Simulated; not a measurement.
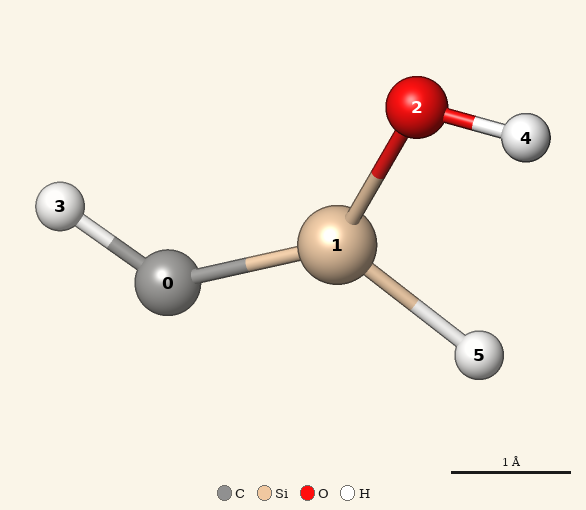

The structure as it stands in the input. Atoms are numbered from 0, in the order of the input.

The calculation was set up as follows.

```yaml
crystal:
  periodic: [false, false, false]
  atoms:
    - {symbol: C, position_ang: [-0.733631, 0.344326, -0.670561]}
    - {symbol: Si, position_ang: [0.380023, -0.379874, 0.390380]}
    - {symbol: O, position_ang: [1.062490, -1.967134, 0.796013]}
    - {symbol: H, position_ang: [-1.309379, -0.239033, -1.424227]}
    - {symbol: H, position_ang: [1.703517, -1.862740, 1.523463]}
    - {symbol: H, position_ang: [1.125512, 0.491701, 1.391003]}
basis:
  gaussian: {orbitals: def2-TZVPD}
total_charge: -1
hamiltonian: {xc: pbe0, dispersion: d4}
relax: {f_tol: 0.005, max_steps: 200}
```

Command:

```sh
dft run in.yaml --threads 2 --pin off --events-out ev --progress --plain --max-ram 4352MiB
```

Result (its end):

```
mean field -11003.86697471 eV, -404.3846526317 hartree, gradient 1.8e-5 eV, S^2 0.000000; 1 other end points of the search recorded, 0 dependent functions left out
the calculation of the forces begins
reference -11003.86700987 eV, -404.3846539237 hartree; 16, 16 occupied and 131, 131 virtual orbitals, 807 factors
Total energy: -11003.96707623 eV, -404.3883312948 hartree
Atom 0 at    -0.709854     0.297233    -0.654988 Å, force    -0.000798     0.001770    -0.001414 eV/Å
Atom 1 at     0.391376    -0.389410     0.401529 Å, force     0.002261    -0.002463     0.001824 eV/Å
Atom 2 at     1.041876    -1.925254     0.784581 Å, force     0.000266    -0.000271     0.000231 eV/Å
Atom 3 at    -1.297270    -0.231510    -1.409965 Å, force    -0.001345    -0.000815    -0.000933 eV/Å
Atom 4 at     1.679980    -1.844336     1.499359 Å, force    -0.000933     0.000201    -0.001074 eV/Å
Atom 5 at     1.122424     0.480523     1.385555 Å, force     0.000548     0.001578     0.001366 eV/Å
Dipole moment:     0.714693    -0.687052     0.634218 e Å
```

Cost: the PBE0-D4/def2-TZVPD run behind this (6 atoms in its input) took 16 s on 2 threads of Arm Neoverse V2. The host was shared, and the program was a development build.
